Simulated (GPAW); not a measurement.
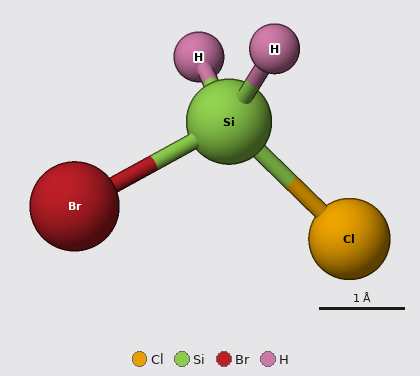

The structure (ball-and-stick view, seen at a tilt). Bond lengths as drawn: Br–Si 2.21 Å, Cl–Si 2.04 Å and H–Si 1.48 Å.

## SiH₂BrCl: property calculation

- system: SiH₂BrCl
- method: LDA (PW92)/dzp, RKS, scalar-relativistic datasets (GPAW 26.7.0)

The geometry comes from this level: PBE0-D4/def2-TZVP.

## The program's output
```
__  _  _
 | _ |_)|_||  |
 |__||  | ||/\| - 26.7.0

units:  Angstrom and eV
cores:  1
OpenMP: False

Versions:
  Python: 3.12.14
  ASE:    3.29.0
  Numpy:  2.5.5
  Scipy:  1.18.1
  Libxc:  7.0.0

Input parameters:
  mode=LCAO(),
  basis={'default': 'dzp'},
  h=0.2,
  maxiter=100,
  xc=XC(name='LDA')
        .---------------------------.
       /|                           |
      / |                           |
     /  |                           |
    /   |                           |
   /    |                           |
  /     |                           |
 *      |                           |
 |      |                           |
 |      |      Cl                   |
 |      |             H             |
 |      |         Si                |
 |      |       Br                  |
 |      |         H                 |
 |      |                           |
 |      .---------------------------.
 |     /                           /
 |    /                           /
 |   /                           /
 |  /                           /
 | /                           /
 |/                           /
 *---------------------------*

Atoms  # Å, Bohr magnetons
|   | symbol |        x |        y |        z |    initial magnetic moments |
|---|--------|----------|----------|----------|-----------------------------|
| 0 |     Cl | 4.585400 | 5.282900 | 7.453100 | ( 0.0000,  0.0000,  0.0000) |
| 1 |     Si | 5.642300 | 5.742000 | 5.768600 | ( 0.0000,  0.0000,  0.0000) |
| 2 |     Br | 4.500000 | 7.139400 | 4.500000 | ( 0.0000,  0.0000,  0.0000) |
| 3 |      H | 5.869400 | 4.500000 | 5.004500 | ( 0.0000,  0.0000,  0.0000) |
| 4 |      H | 6.900700 | 6.400600 | 6.169500 | ( 0.0000,  0.0000,  0.0000) |

Unit cell  # Å
| periodic |         x |         y |         z |   lengths |    angles |
|----------|-----------|-----------|-----------|-----------|-----------|
|       no | 11.400700 |  0.000000 |  0.000000 | 11.400700 | 90.000000 |
|       no |  0.000000 | 11.639400 |  0.000000 | 11.639400 | 90.000000 |
|       no |  0.000000 |  0.000000 | 11.953100 | 11.953100 | 90.000000 |

Number of symmetries: 1
Symmetry operations  # r_c * U_cc + t_c -> r_c
|   | kind |            matrix            |
|---|------|------------------------------|
| 0 |  E   |  1, 0, 0,  0, 1, 0,  0, 0, 1 |

BZ-sampling:
  Number of BZ points: 1
  Number of IBZ points: 1

  Monkhorst-Pack size: [1, 1, 1]
  Monkhorst-Pack shift: [0, 0, 0]

K-points  # in reciprocal-cell coordinates
|   |                                coordinates |     weight |
|---|--------------------------------------------|------------|
| 0 | (  0.00000000,   0.00000000,   0.00000000) | 1.00000000 |

basis functions: 49
Spin-components: 1 (collinear spins)
Bands:           14
Projectors:      21
Spin-degeneracy: 2
Datatype:        <class 'float'>

  Storage: CPU
  Wave functions: 5_488 bytes (5_488 per core)

Parallelization:
  kpt:    1
  domain: 1
  band:   1

Density:
  Valence electrons: 20.0
  Components: 1
  Grid points: [56 60 60]
  Charge: 0.0  # |e|

Potential:
  Grid points: [56 60 60]

species:
  Cl:
    name:    Chlorine
    Z:       17.0
    valence: 7
    core:    10
    charge:  0.0  # [|e|]
    file:    Cl.LDA.gz
    compensation charges:
      type: gauss
      rc: 0.25  # [Å]
      lmax: 2
    cutoffs:
      filter: 1.40  # [Å]
      core: 1.49  # [Å]
    projectors
    | kind |    occ | energy [eV] | rcut [Å] |
    |------|--------|-------------|----------|
    |   3s |  2.000 |     -20.688 |    0.794 |
    |   3p |  5.000 |      -8.701 |    0.794 |
    |    s |        |       6.523 |    0.794 |
    |    p |        |      18.511 |    0.794 |
    |    d |        |       0.000 |    0.794 |

    LCAO basis set for Cl:
      Name: dzp
      File: Cl.dzp.basis.gz
      Number of radial functions: 5
      Number of spherical harmonics: 13
        l=0, rc=5.1719 Bohr: 3s-sz confined orbital
        l=1, rc=6.2656 Bohr: 3p-sz confined orbital
        l=0, rc=2.8281 Bohr: 3s-dz split-valence wave
        l=1, rc=3.5156 Bohr: 3p-dz split-valence wave
        l=2, rc=6.2656 Bohr: d-type Gaussian polarization
      Number of RI-basis functions 0

  Si:
    name:    Silicon
    Z:       14.0
    valence: 4
    core:    10
    charge:  0.0  # [|e|]
    file:    Si.LDA.gz
    compensation charges:
      type: gauss
      rc: 0.33  # [Å]
      lmax: 2
    cutoffs:
      filter: 1.86  # [Å]
      core: 2.06  # [Å]
    projectors
    | kind |    occ | energy [eV] | rcut [Å] |
    |------|--------|-------------|----------|
    |   3s |  2.000 |     -10.878 |    1.058 |
    |   3p |  2.000 |      -4.162 |    1.058 |
    |    s |        |      16.334 |    1.058 |
    |    p |        |      23.049 |    1.058 |
    |    d |        |       0.000 |    1.058 |

    LCAO basis set for Si:
      Name: dzp
      File: Si.dzp.basis.gz
      Number of radial functions: 5
      Number of spherical harmonics: 13
        l=0, rc=6.8594 Bohr: 3s-sz confined orbital
        l=1, rc=9.0625 Bohr: 3p-sz confined orbital
        l=0, rc=3.8906 Bohr: 3s-dz split-valence wave
        l=1, rc=5.2344 Bohr: 3p-dz split-valence wave
        l=2, rc=9.0625 Bohr: d-type Gaussian polarization
      Number of RI-basis functions 0

  Br:
    name:    Bromine
    Z:       35.0
    valence: 7
    core:    28
    charge:  0.0  # [|e|]
    file:    Br.LDA.gz
    compensation charges:
      type: gauss
      rc: 0.35  # [Å]
      lmax: 2
    cutoffs:
      filter: 1.98  # [Å]
      core: 2.38  # [Å]
    projectors
    | kind |    occ | energy [eV] | rcut [Å] |
    |------|--------|-------------|----------|
    |   4s |  2.000 |     -20.306 |    1.111 |
    |   4p |  5.000 |      -8.003 |    1.111 |
    |    s |        |       6.906 |    1.111 |
    |    p |        |      19.208 |    1.111 |
    |    d |        |       0.000 |    1.111 |

    LCAO basis set for Br:
      Name: dzp
      File: Br.dzp.basis.gz
      Number of radial functions: 5
      Number of spherical harmonics: 13
        l=0, rc=5.3594 Bohr: 4s-sz confined orbital
        l=1, rc=6.8125 Bohr: 4p-sz confined orbital
        l=0, rc=2.9375 Bohr: 4s-dz split-valence wave
        l=1, rc=3.8906 Bohr: 4p-dz split-valence wave
        l=2, rc=6.8125 Bohr: d-type Gaussian polarization
      Number of RI-basis functions 0

  H:
    name:    Hydrogen
    Z:       1.0
    valence: 1
    core:    0
    charge:  0.0  # [|e|]
    file:    H.LDA.gz
    compensation charges:
      type: gauss
      rc: 0.15  # [Å]
      lmax: 2
    cutoffs:
      filter: 0.85  # [Å]
      core: 0.53  # [Å]
    projectors
    | kind |    occ | energy [eV] | rcut [Å] |
    |------|--------|-------------|----------|
    |   1s |  1.000 |      -6.353 |    0.476 |
    |    s |        |      20.858 |    0.476 |
    |    p |        |       0.000 |    0.476 |

    LCAO basis set for H:
      Name: dzp
      File: H.dzp.basis.gz
      Number of radial functions: 3
      Number of spherical harmonics: 5
        l=0, rc=6.4219 Bohr: 1s-sz confined orbital
        l=0, rc=3.6094 Bohr: 1s-dz split-valence wave
        l=1, rc=6.4219 Bohr: p-type Gaussian polarization
      Number of RI-basis functions 0

Reference energy: -91214.645121  # eV

eigensolver:
  <gpaw.new.lcao.eigensolver.LCAOEigensolver object at 0x7f30310ac470>
density mixing:
  MSR1-Mixer
  Pratt-step length: 0.05
  Maximum mixing coefficient: 0.75
  Old densities: 10
  SVD Regularization: 0.005
  Good broyden scale: 1.0
  Trust region scale: 1.0
  Backstep threshold: 4.0
  History deletion threshold: 6.0
  Fourier metric: weight=20.0, sigma=0.015

occupation numbers:
  # Zero width

FastPoissonSolver using
    Stencil: 6*3+1=19 point O(h^6) finite-difference Laplacian
    FFT axes: []
    FST axes: [np.int64(0), np.int64(1), np.int64(2)]

xc functional:
  name: None
interpolation: tri-quintic # 5. degree polynomial

        .---------------------------.
       /|                           |
      / |                           |
     /  |                           |
    /   |                           |
   /    |                           |
  /     |                           |
 *      |                           |
 |      |                           |
 |      |      Cl                   |
 |      |             H             |
 |      |         Si                |
 |      |       Br                  |
 |      |         H                 |
 |      |                           |
 |      .---------------------------.
 |     /                           /
 |    /                           /
 |   /                           /
 |  /                           /
 | /                           /
 |/                           /
 *---------------------------*

Atoms  # Å, Bohr magnetons
|   | symbol |        x |        y |        z |    initial magnetic moments |
|---|--------|----------|----------|----------|-----------------------------|
| 0 |     Cl | 4.585400 | 5.282900 | 7.453100 | ( 0.0000,  0.0000,  0.0000) |
| 1 |     Si | 5.642300 | 5.742000 | 5.768600 | ( 0.0000,  0.0000,  0.0000) |
| 2 |     Br | 4.500000 | 7.139400 | 4.500000 | ( 0.0000,  0.0000,  0.0000) |
| 3 |      H | 5.869400 | 4.500000 | 5.004500 | ( 0.0000,  0.0000,  0.0000) |
| 4 |      H | 6.900700 | 6.400600 | 6.169500 | ( 0.0000,  0.0000,  0.0000) |

Unit cell  # Å
| periodic |         x |         y |         z |   lengths |    angles |
|----------|-----------|-----------|-----------|-----------|-----------|
|       no | 11.400700 |  0.000000 |  0.000000 | 11.400700 | 90.000000 |
|       no |  0.000000 | 11.639400 |  0.000000 | 11.639400 | 90.000000 |
|       no |  0.000000 |  0.000000 | 11.953100 | 11.953100 | 90.000000 |

Number of symmetries: 1
Symmetry operations  # r_c * U_cc + t_c -> r_c
|   | kind |            matrix            |
|---|------|------------------------------|
| 0 |  E   |  1, 0, 0,  0, 1, 0,  0, 0, 1 |

BZ-sampling:
  Number of BZ points: 1
  Number of IBZ points: 1

  Monkhorst-Pack size: [1, 1, 1]
  Monkhorst-Pack shift: [0, 0, 0]

K-points  # in reciprocal-cell coordinates
|   |                                coordinates |     weight |
|---|--------------------------------------------|------------|
| 0 | (  0.00000000,   0.00000000,   0.00000000) | 1.00000000 |

basis functions: 49
Spin-components: 1 (collinear spins)
Bands:           14
Projectors:      21
Spin-degeneracy: 2
Datatype:        <class 'float'>

  Storage: CPU
  Wave functions: 5_488 bytes (5_488 per core)

Parallelization:
  kpt:    1
  domain: 1
  band:   1

Density:
  Valence electrons: 20.0
  Components: 1
  Grid points: [56 60 60]
  Charge: 0.0  # |e|

Potential:
  Grid points: [56 60 60]

species:
  Cl:
    name:    Chlorine
    Z:       17.0
    valence: 7
    core:    10
    charge:  0.0  # [|e|]
    file:    Cl.LDA.gz
    compensation charges:
      type: gauss
      rc: 0.25  # [Å]
      lmax: 2
    cutoffs:
      filter: 1.40  # [Å]
      core: 1.49  # [Å]
    projectors
    | kind |    occ | energy [eV] | rcut [Å] |
    |------|--------|-------------|----------|
    |   3s |  2.000 |     -20.688 |    0.794 |
    |   3p |  5.000 |      -8.701 |    0.794 |
    |    s |        |       6.523 |    0.794 |
    |    p |        |      18.511 |    0.794 |
    |    d |        |       0.000 |    0.794 |

    LCAO basis set for Cl:
      Name: dzp
      File: Cl.dzp.basis.gz
      Number of radial functions: 5
      Number of spherical harmonics: 13
        l=0, rc=5.1719 Bohr: 3s-sz confined orbital
        l=1, rc=6.2656 Bohr: 3p-sz confined orbital
        l=0, rc=2.8281 Bohr: 3s-dz split-valence wave
        l=1, rc=3.5156 Bohr: 3p-dz split-valence wave
        l=2, rc=6.2656 Bohr: d-type Gaussian polarization
      Number of RI-basis functions 0

  Si:
    name:    Silicon
    Z:       14.0
    valence: 4
    core:    10
    charge:  0.0  # [|e|]
    file:    Si.LDA.gz
    compensation charges:
      type: gauss
      rc: 0.33  # [Å]
      lmax: 2
    cutoffs:
      filter: 1.86  # [Å]
      core: 2.06  # [Å]
    projectors
    | kind |    occ | energy [eV] | rcut [Å] |
    |------|--------|-------------|----------|
    |   3s |  2.000 |     -10.878 |    1.058 |
    |   3p |  2.000 |      -4.162 |    1.058 |
    |    s |        |      16.334 |    1.058 |
    |    p |        |      23.049 |    1.058 |
    |    d |        |       0.000 |    1.058 |

    LCAO basis set for Si:
      Name: dzp
      File: Si.dzp.basis.gz
      Number of radial functions: 5
      Number of spherical harmonics: 13
        l=0, rc=6.8594 Bohr: 3s-sz confined orbital
        l=1, rc=9.0625 Bohr: 3p-sz confined orbital
        l=0, rc=3.8906 Bohr: 3s-dz split-valence wave
        l=1, rc=5.2344 Bohr: 3p-dz split-valence wave
        l=2, rc=9.0625 Bohr: d-type Gaussian polarization
      Number of RI-basis functions 0

  Br:
    name:    Bromine
    Z:       35.0
    valence: 7
    core:    28
    charge:  0.0  # [|e|]
    file:    Br.LDA.gz
    compensation charges:
      type: gauss
      rc: 0.35  # [Å]
      lmax: 2
    cutoffs:
      filter: 1.98  # [Å]
      core: 2.38  # [Å]
    projectors
    | kind |    occ | energy [eV] | rcut [Å] |
    |------|--------|-------------|----------|
    |   4s |  2.000 |     -20.306 |    1.111 |
    |   4p |  5.000 |      -8.003 |    1.111 |
    |    s |        |       6.906 |    1.111 |
    |    p |        |      19.208 |    1.111 |
    |    d |        |       0.000 |    1.111 |

    LCAO basis set for Br:
      Name: dzp
      File: Br.dzp.basis.gz
      Number of radial functions: 5
      Number of spherical harmonics: 13
        l=0, rc=5.3594 Bohr: 4s-sz confined orbital
        l=1, rc=6.8125 Bohr: 4p-sz confined orbital
        l=0, rc=2.9375 Bohr: 4s-dz split-valence wave
        l=1, rc=3.8906 Bohr: 4p-dz split-valence wave
        l=2, rc=6.8125 Bohr: d-type Gaussian polarization
      Number of RI-basis functions 0

  H:
    name:    Hydrogen
    Z:       1.0
    valence: 1
    core:    0
    charge:  0.0  # [|e|]
    file:    H.LDA.gz
    compensation charges:
      type: gauss
      rc: 0.15  # [Å]
      lmax: 2
    cutoffs:
      filter: 0.85  # [Å]
      core: 0.53  # [Å]
    projectors
    | kind |    occ | energy [eV] | rcut [Å] |
    |------|--------|-------------|----------|
    |   1s |  1.000 |      -6.353 |    0.476 |
    |    s |        |      20.858 |    0.476 |
    |    p |        |       0.000 |    0.476 |

    LCAO basis set for H:
      Name: dzp
      File: H.dzp.basis.gz
      Number of radial functions: 3
      Number of spherical harmonics: 5
        l=0, rc=6.4219 Bohr: 1s-sz confined orbital
        l=0, rc=3.6094 Bohr: 1s-dz split-valence wave
        l=1, rc=6.4219 Bohr: p-type Gaussian polarization
      Number of RI-basis functions 0

Reference energy: -91214.645121  # eV

eigensolver:
  <gpaw.new.lcao.eigensolver.LCAOEigensolver object at 0x7f302a684b90>
density mixing:
  MSR1-Mixer
  Pratt-step length: 0.05
  Maximum mixing coefficient: 0.75
  Old densities: 10
  SVD Regularization: 0.005
  Good broyden scale: 1.0
  Trust region scale: 1.0
  Backstep threshold: 4.0
  History deletion threshold: 6.0
  Fourier metric: weight=20.0, sigma=0.015

occupation numbers:
  # Zero width

FastPoissonSolver using
    Stencil: 6*3+1=19 point O(h^6) finite-difference Laplacian
    FFT axes: []
    FST axes: [np.int64(0), np.int64(1), np.int64(2)]

xc functional:
  name: None
interpolation: tri-quintic # 5. degree polynomial

Initialization done in: 13.705 s

convergence criteria:
- Maximum [total energy] change in last 3 cyles: 0.0005 eV / valence electron
- Maximum integral of absolute [dens]ity change: 0.0001 electrons / valence electron
- Maximum integral of absolute [eigenst]ate change: 4e-08 eV^2 / valence electron
maximum number of iterations: 100

SCF iterations
|iter     |     time |      energy | eigst |  dens |
|---------|----------|-------------|-------|-------|
|iter:   1| 00:00:13 |  -18.305158 |      c|       |
|iter:   2| 00:00:15 |  -18.232469 |      c| -0.97 |
|iter:   3| 00:00:16 |  -17.769745 |      c| -0.99 |
|iter:   4| 00:00:17 |  -17.756888 |      c| -1.59 |
|iter:   5| 00:00:19 |  -17.756620 |      c| -2.25 |
|iter:   6| 00:00:20 |  -17.756611c|      c| -3.00 |
|iter:   7| 00:00:21 |  -17.756610c|      c| -3.56 |
|iter:   8| 00:00:23 |  -17.756609c|      c| -4.13c|

Converged in 8 steps
SCF loop duration: 9.434 s (1.179 s/step)
Energy contributions relative to reference atoms: (reference = -91214.645121)

Energy contributions:
  Kinetic:          20.929788
  Coulomb:         -19.950537
  Zero:             -0.042052
  External:          0.000000
  Xc:              -18.693808
  Entropy:           0.000000
  Spinorbit:         0.000000
  ----------------------------
  Free energy:     -17.756609
  Extrapolated:    -17.756609

dipole moment: (0.177924, -0.066922, -0.047937)  # |e|*Ang

Fermi level: -4.082
Eigenvalues  # (at kpt = [0.000, 0.000, 0.000])
| band index |      eig [eV] | occ [0-2] |
|------------|---------------|-----------|
|          0 |       -20.922 |     2.000 |
|        ... |               |           |
|          2 |       -13.622 |     2.000 |
|          3 |        -9.980 |     2.000 |
|          4 |        -9.768 |     2.000 |
|          5 |        -9.645 |     2.000 |
|          6 |        -7.931 |     2.000 |
|          7 |        -7.760 |     2.000 |
|          8 |        -7.269 |     2.000 |
|          9 |        -7.099 |     2.000 |
|         10 |        -1.064 |     0.000 |
|         11 |        -0.631 |     0.000 |
|         12 |         0.627 |     0.000 |
|         13 |         1.200 |     0.000 |

Gap: 6.035 eV
Transition (v -> c):
  (s=0, k=0, n=9, [0.00, 0.00, 0.00]) -> (s=0, k=0, n=10, [0.00, 0.00, 0.00])
No difference between direct/indirect transitions
vacuum-level: 0.000  # V
Energy                  -17.75661 eV

Forces  # eV/Ang
|        x |        y |        z |
|----------|----------|----------|
| -0.14341 | -0.02852 |  0.23150 |  # Cl   0
| -0.32106 |  0.21225 | -0.05726 |  # Si   1
| -0.02256 |  0.03296 | -0.03915 |  # Br   2
|  0.08258 | -0.36134 | -0.23976 |  # H    3
|  0.38098 |  0.18900 |  0.11284 |  # H    4

Force computation time: 0.534  # s
Forces (eV/Ang)
Cl   -0.1434   -0.0285    0.2315
Si   -0.3211    0.2122   -0.0573
Br   -0.0226    0.0330   -0.0392
H     0.0826   -0.3613   -0.2398
H     0.3810    0.1890    0.1128
Dipole: 0.942 D
HOMO: -7.099 eV
LUMO                    -1.064 eV
Gap: 6.035 eV
```

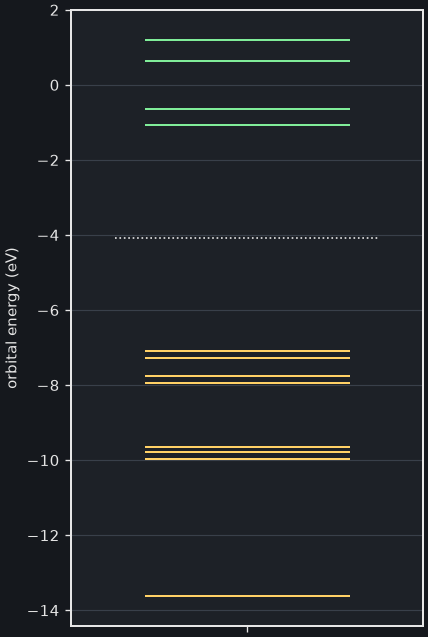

Orbital energies near the frontier; the dotted line parts filled from empty levels, and levels within 0.02 eV of each other stand side by side. Highest filled −7.10 eV, lowest empty −1.06 eV, 6.04 eV apart.

This output came from the following input.

## Input file (calc.py)
```python
import numpy as np
from ase import Atoms
from ase.units import Debye
from gpaw import GPAW

# Structure
atoms = Atoms('ClSiBrHH',
    positions=[[ -0.904200,  -0.544800,   1.665700],
               [  0.152700,  -0.085700,  -0.018800],
               [ -0.989600,   1.311700,  -1.287400],
               [  0.379800,  -1.327700,  -0.782900],
               [  1.411100,   0.572900,   0.382100]])
atoms.center(vacuum=4.5)

# DFT calculator
calculator = GPAW(mode='lcao', basis='dzp', h=0.2, xc='LDA', maxiter=100, txt='-')
atoms.calc = calculator

energy = atoms.get_potential_energy()
print(f'Energy                  {energy:.5f} eV')
forces = atoms.get_forces()
print('Forces (eV/Ang)')
for symbol, f in zip(atoms.symbols, forces):
    print(f'{symbol:2} {f[0]:9.4f} {f[1]:9.4f} {f[2]:9.4f}')
dipole = atoms.get_dipole_moment() / Debye
print(f'Dipole: {np.linalg.norm(dipole):.3f} D')
homo, lumo = calculator.get_homo_lumo()
print(f'HOMO: {homo:.3f} eV')
print(f'LUMO                    {lumo:.3f} eV')
print(f'Gap: {lumo - homo:.3f} eV')
```

Command:
```bash
OMP_NUM_THREADS=1 python calc.py
```

## Key numbers

- outcome: converged
- energy relative to the program's reference atoms: −17.7566 eV
- basis functions: 49
- largest force: 0.441 eV/Å
- HOMO: −7.10 eV
- LUMO: −1.06 eV
- dipole moment: 0.94 D
- hardware: 1 thread of AMD EPYC (Zen 3), 189 GiB of memory available, shared host
- wall time: 26 s
- peak memory: 0.51 GiB
